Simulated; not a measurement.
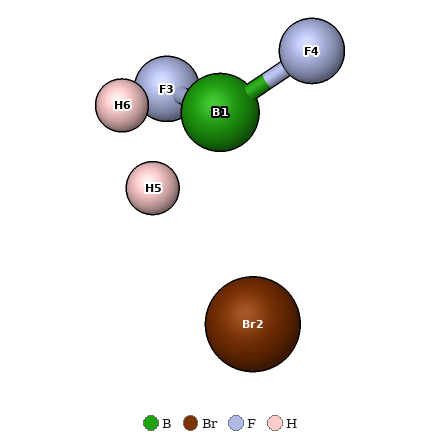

The system is the reacting system BBrF2H2 (fragments BBrF₂ + H₂ where the first distance is long, BF₂H + BrH where the second is long); the picture shows the reference structure. 
- The first coordinate is: distance B1–H6 (bond that forms); the second: distance H5–H6 (bond that breaks).
- Relaxed at each point: all other coordinates.
- Grid: 10 × 10 points.
- Points are written as (first, second).
- All energies are given in eV relative to the lowest grid point.
- The reference is spin-restricted, so regions where a bond is pulled apart into radicals lie too high.
- Computed with an electronic-structure code, RKS SPW92 (LDA)/def2-SVP.

Its coordinates:

```xyz
6

B    -0.1999   -0.4162    0.1339
Br   -0.8828    1.6081   -0.9170
F    -0.1915   -1.4043   -0.7235
F    -0.6908   -0.4995    1.3437
H     0.7175    0.7059   -0.1357
H     1.2475    0.0061    0.2986
```

Range: distance B1–H6 (bond that forms) from 1.035 to 2.535 Å; distance H5–H6 (bond that breaks) from 0.666 to 1.866 Å.

**What will the energy surface look like?**

The lowest grid point is at (2.535 Å, 0.743 Å). It lies on the edge of the grid, but the force there points inwards, so the minimum lies inside the range. Some other grid points that lie below all their computed neighbours, which need not make them true minima: (1.264 Å, 1.702 Å) (0.56 eV higher). The highest grid point, (2.535 Å, 1.866 Å), lies 3.27 eV above the lowest. On the interpolated surface the lowest path from the side where the first distance is long, about (2.53 Å, 0.78 Å), to the side where the second distance is long, about (1.23 Å, 1.87 Å), has its top at about (1.33 Å, 1.08 Å), about 0.87 eV above the start and 0.29 eV above the end.

```
second ↓, first →  1.035  1.131  1.264  1.415  1.579  1.754  1.939  2.131  2.330  2.535
            1.866   1.06   0.64   0.56   0.81   1.32   1.92   2.51   2.94   3.15   3.27
            1.702   1.08   0.65   0.56   0.81   1.31   1.89   2.39   2.67   2.82   2.91
            1.542   1.10   0.67   0.57   0.82   1.31   1.82   2.14   2.31   2.42   2.48
            1.389   1.15   0.71   0.61   0.86   1.30   1.62   1.79   1.89   1.95   1.99
            1.242   1.24   0.80   0.68   0.94   1.16   1.29   1.37   1.41   1.42   1.43
            1.101   1.43   0.97   0.83   0.87   0.88   0.89   0.89   0.88   0.86   0.85
            0.970   1.74   1.28   0.89   0.67   0.56   0.49   0.43   0.39   0.36   0.35
            0.849   2.07   1.38   0.83   0.51   0.33   0.21   0.12   0.06   0.04   0.03
            0.743   2.29   1.53   0.93   0.56   0.34   0.19   0.09   0.03   0.01   0.00
            0.666   2.64   1.87   1.24   0.85   0.61   0.44   0.34   0.28   0.26   0.24
```

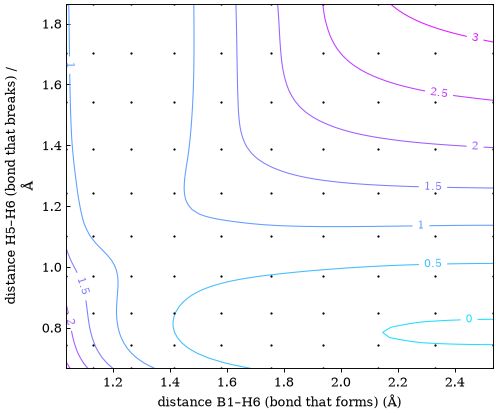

Drawn: contour lines labelled in eV, dots at the grid points. Between grid points the surface is interpolated.

Each point was launched as `dft run input.yaml --threads 1 --pin off --max-ram 2560MiB --backend cpu --events-out ev --progress --plain --runs-dir out`. Time for the 100 points that were run: 14 min on 1 thread of Intel(R) Xeon(R) Platinum 8488C (Sapphire Rapids), with other jobs on the host.
